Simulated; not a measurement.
```sh
dft run in.yaml --threads 2 --pin off --events-out ev --progress --plain --max-ram 4352MiB
```

```yaml
crystal:
  periodic: [false, false, false]
  atoms:
    - {symbol: C, position_ang: [-0.750188, 0.854872, 0.219629]}
    - {symbol: Si, position_ang: [0.184664, -0.574800, 0.129277]}
    - {symbol: C, position_ang: [1.891479, -0.491565, -0.464414]}
    - {symbol: S, position_ang: [2.836599, -1.787895, -0.579715]}
    - {symbol: H, position_ang: [-1.777548, 0.880348, 0.564881]}
    - {symbol: H, position_ang: [-0.325306, 1.807564, -0.076456]}
    - {symbol: H, position_ang: [2.145244, -2.922484, -0.164174]}
    - {symbol: H, position_ang: [-0.388356, -1.889327, 0.533355]}
basis:
  gaussian: {orbitals: def2-TZVPP}
hamiltonian: {xc: pbe0, dispersion: d4}
output: {orbitals: {seedname: orbitals}}
```

What structure does this define?

It has 8 atoms: 2 carbon, 4 hydrogen, 1 sulfur and 1 silicon (C₂H₄SSi). The point group is Cs. All atoms lie on one plane. Coordination: 1 C trigonal planar; 1 Si trigonal planar; 1 C bent; 1 S bent.

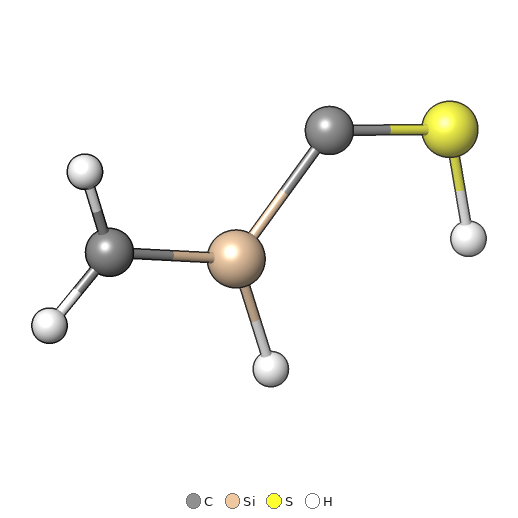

Timing: the PBE0-D4/def2-TZVPP run behind this (8 atoms in its input) needed 2.7 s of wall time on 2 threads of Arm Neoverse V2. The host was shared, and the program was a development build.
